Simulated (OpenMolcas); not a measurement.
**B2H4F2 (diborane 1,2-di F): levels of theory compared**

Wanted: a comparison of 6 runs (HF/STO-3G, HF/6-31G**, r2SCAN50/ANO-XS-VDZ, B3LYP/6-31G*, SVWN5/6-31G*, PBE0/def2-SVP) of B2H4F2 (diborane 1,2-di F). 

The calculation is run with OpenMolcas 26.06.

4 further runs of the same task are left out: 4 set aside as unsound or not needed.

### 1 Starting point

B2H4F2: 8 atoms, total charge 0, spin state singlet. The coordinates come from a GFN2-xTB relaxation.

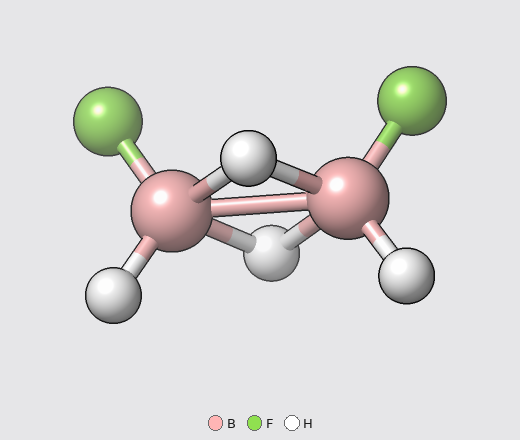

Viewed from a chosen angle; boron pink, fluorine green, hydrogen white.

### 2 Energy and gradient at HF/STO-3G (run 1)

Contents of run.input:

```
&GATEWAY
BasLib = $CurrDir
Coord
8
bohr
B      1.70128264     0.25624686     0.41676020
F      2.98075950    -1.64498769     1.46427318
H      2.77508171     2.17193782     0.12217079
H     -0.52800838     0.65170985     1.64787898
B     -1.70389046    -0.13197847    -0.45982706
F     -2.87920562    -2.33020239    -0.09185959
H     -2.86886882     1.50645187    -1.39166991
H      0.52284942    -0.47915896    -1.70772660
Basis = STO-3G
Group = NoSym
&SEWARD
&SCF
Thresholds = 1e-10 1e-07 1e-07 1e-05
PrOrbitals = 0
&ALASKA
```

The basis set STO-3G is read from a file made from the Basis Set Exchange's data (not shown).

Launch:

```bash
$ export MOLCAS_MEM=1860
$ pymolcas run.input > run.log
```

What it wrote:

```text
--- Start Module: gateway ---
[...]
--- Stop Module: gateway /rc=_RC_ALL_IS_WELL_ ---
[...]
      Basis functions           24
[...]
--- Start Module: scf ---
[...]
       Convergence after  10 Iterations
[...]
::    Total SCF energy                               -247.1689554332
[...]
      Total spin, S                                     0.0000000000
[...]
      Total electronic charge=   32.000000
      Total            charge=   -0.000000
[...]
      Dipole Moment (debye):
      Origin of the operator (angstrom)=    0.0149   -0.5806    0.2004
                   X= -1.7511E-02               Y=  7.9981E-01               Z= -2.7597E-01           Total=  8.4627E-01
      Quadrupole Moment (debye*angstrom):
[...]
 *              Molecular gradients               *
 **************************************************
  Irreducible representation: a
 ------------------------------------------------------------------------------------------
                              X                       Y                       Z
 ------------------------------------------------------------------------------------------
  B1               -2.70142631307245E-02    1.17377267492529E-02   -1.24351364100668E-02
  F2                9.36266364106153E-03   -4.60416974267464E-03    4.37047677251634E-03
  H3                1.53621868793767E-02    6.31470306185822E-04    4.51024616772777E-03
  H4               -5.64605708890831E-04   -7.99612961412755E-03    3.37443532899240E-03
  B5                2.63927653582098E-02    1.81527049766510E-02    2.04026268021540E-03
  F6               -8.98313444285215E-03   -6.61154331219294E-03   -4.13939556645371E-04
  H7               -1.53634334282247E-02   -3.00139045416215E-03   -3.69203340869095E-03
  H8                8.07820832063766E-04   -8.30866890894139E-03    2.24568842596007E-03
[...]
```

Run time: 1.9 s. Hardware: 1 thread of Arm Neoverse V1, shared host; peak memory 0.37 GiB.

### 3 Energy and gradient at HF/6-31G(d,p) (spherical functions) (run 2)

Contents of struct.xyz:

```xyz
8

B      0.900280     0.135600     0.220540
F      1.577350    -0.870490     0.774860
H      1.468510     1.149340     0.064650
H     -0.279410     0.344870     0.872020
B     -0.901660    -0.069840    -0.243330
F     -1.523610    -1.233090    -0.048610
H     -1.518140     0.797180    -0.736440
H      0.276680    -0.253560    -0.903690
```

Contents of calc.inp:

```
>>> EXPORT MOLCAS_PRINT=2
&GATEWAY
BasLib
$CurrDir
Coord
struct.xyz
Basis
6-31Gss
Group
NoSym
&SEWARD
&SCF
Thresholds
1e-10 1e-07 1e-07 1e-05
PrOrbitals
1 2
&ALASKA
```

The basis set 6-31G** is read from a file made from the Basis Set Exchange's data (not shown).

Launch:

```bash
$ export MOLCAS_MEM=1860
$ pymolcas calc.inp > calc.log
```

What it wrote:

```text
--- Start Module: gateway ---
[...]
--- Stop Module: gateway /rc=_RC_ALL_IS_WELL_ ---
[...]
      Basis functions           76
[...]
--- Start Module: scf ---
[...]
       Convergence after  12 Iterations
[...]
::    Total SCF energy                               -250.6400579073
[...]
      Total spin, S                                     0.0000000000
[...]
      Total electronic charge=   32.000000
      Total            charge=   -0.000000
[...]
      Dipole Moment (debye):
      Origin of the operator (angstrom)=    0.0149   -0.5806    0.2004
                   X= -4.0873E-02               Y=  1.7000E+00               Z= -5.8689E-01           Total=  1.7989E+00
      Quadrupole Moment (debye*angstrom):
[...]
 *              Molecular gradients               *
 **************************************************
  Irreducible representation: a
 ------------------------------------------------------------------------------------------
                              X                       Y                       Z
 ------------------------------------------------------------------------------------------
  B1                1.00131098522963E-02    1.13411617699004E-02   -1.84980563292991E-03
  F2                5.72022373768633E-03    2.36709260622980E-03    9.42494751545730E-04
  H3                5.67215585705050E-03   -7.55557672699458E-03    4.18631863021124E-03
  H4               -1.68311744644811E-03   -3.41076548330665E-03    3.45587269199887E-03
  B5               -1.04273917701789E-02    9.63632780044499E-03   -5.45715723442264E-03
  F6               -5.73051680909664E-03    1.12884865126617E-03   -2.07829656576075E-03
  H7               -5.30249481090284E-03   -8.79650249448494E-03    1.46090110031283E-03
  H8                1.73803138957951E-03   -4.71058612300468E-03   -6.60327740984012E-04
[...]
```

It took 5.7 s on 1 thread of Arm Neoverse V1, shared host; peak memory 0.43 GiB.

Runs 3 to 5 aren't shown in full; the table further down has their settings and results.

### 4 Energy and forces at PBE0/def2-SVP (run 6)

Contents of coord.xyz:

```xyz
8

B      0.900280     0.135600     0.220540
F      1.577350    -0.870490     0.774860
H      1.468510     1.149340     0.064650
H     -0.279410     0.344870     0.872020
B     -0.901660    -0.069840    -0.243330
F     -1.523610    -1.233090    -0.048610
H     -1.518140     0.797180    -0.736440
H      0.276680    -0.253560    -0.903690
```

Contents of run.input:

```
&GATEWAY
  BasLib
  $CurrDir
  Coord
  coord.xyz
  Basis
  def2-SVP
  Group
  NoSym

&SEWARD
  GridInput
  Grid=UltraFine
  End of Grid

&SCF
  KSDFT
  PBE0
  Thresholds
  1e-10 1e-07 1e-07 1e-05
  PrOrbitals
  1 1

&ALASKA
```

The basis set def2-SVP is read from a file made from the Basis Set Exchange's data (not shown).

Launch:

```bash
$ export MOLCAS_MEM=1860
$ pymolcas run.input > run.log
```

What it wrote:

```text
--- Start Module: gateway ---
[...]
--- Stop Module: gateway /rc=_RC_ALL_IS_WELL_ ---
[...]
      Basis functions           76
[...]
--- Start Module: scf ---
[...]
       Convergence after  12 Iterations
[...]
::    Total KS-DFT energy                            -251.4131381234
[...]
      Total spin, S                                     0.0000000000
[...]
      Total electronic charge=   32.000000
      Total            charge=   -0.000000
[...]
      Dipole Moment (debye):
      Origin of the operator (angstrom)=    0.0149   -0.5806    0.2004
                   X= -3.3176E-02               Y=  1.3772E+00               Z= -4.7544E-01           Total=  1.4573E+00
      Quadrupole Moment (debye*angstrom):
[...]
 *              Molecular gradients               *
 **************************************************
  Irreducible representation: a
 ------------------------------------------------------------------------------------------
                              X                       Y                       Z
 ------------------------------------------------------------------------------------------
  B1                1.71425586236623E-02    1.85301365305781E-02   -2.91436465538197E-03
  F2                1.46599091330835E-03    5.51955491090794E-03   -1.34280382237151E-03
  H3               -9.69009935223530E-04   -1.73495490145266E-02    5.38020530497429E-03
  H4               -2.71564833773885E-04   -6.84627873077459E-03   -2.60820056461952E-03
  B5               -1.78955964714015E-02    1.56184454733461E-02   -8.92626659717921E-03
  F6               -1.66647337139558E-03    5.19340352676778E-03   -2.29347318104867E-03
  H7                1.80096644412142E-03   -1.69216504133245E-02    6.44900369654744E-03
  H8                3.93128630668205E-04   -3.74406228301055E-03    6.25589981906671E-03
[...]
```

Run time: 25 s. Hardware: 1 thread of Arm Neoverse V1, shared host; peak memory 0.43 GiB.

### 5 Overview of the runs

```
run                                                                     level  integral approximation      task  energy (Eh)  dipole moment (D)  HOMO energy (eV)  LUMO energy (eV)  wall time
  1                                                                 HF/STO-3G                    none  gradient  -247.168955               0.85            -11.04              7.23      1.9 s
  2                                          HF/6-31G** (spherical functions)                    none  gradient  -250.640058               1.80            -13.88              3.91      5.7 s
  3  r2SCAN50/ANO-XS-VDZ (DKH2, Cholesky decomposition, C-PCM dichloroethane)                 CD high    energy  -251.809122               2.74            -11.38              0.93       15 s
  4                                        B3LYP/6-31G* (spherical functions)                    none  gradient  -251.867247               1.23             -9.37             -0.20       21 s
  5                                        SVWN5/6-31G* (spherical functions)                    none  gradient  -249.986345               1.05             -7.96             -1.28       17 s
  6                                                             PBE0/def2-SVP                    none  gradient  -251.413138               1.46             -9.84             -0.34       25 s
```

### 6 What came out

```
                       quantity          value
            run 6: total energy  -251.41314 Eh
           run 6: dipole moment         1.46 D
             run 6: HOMO energy       -9.84 eV
             run 6: LUMO energy       -0.34 eV
           run 6: HOMO–LUMO gap        9.50 eV
run 6: largest force on an atom     1.307 eV/Å
```

In words: The dipole moment (its size) runs from 0.85 D (HF/STO-3G) to 2.74 D (r2SCAN50/ANO-XS-VDZ). The two ends differ in method and basis and solvent and Hamiltonian. The HOMO–LUMO gap runs from 6.68 eV (SVWN5/6-31G*) to 18.27 eV (HF/STO-3G). The two ends differ in method and basis. Totals of different functionals can't be ranked against each other. In run 1 the basis is minimal, so the values are rough. All runs together took 85 s, the longest 25 s.
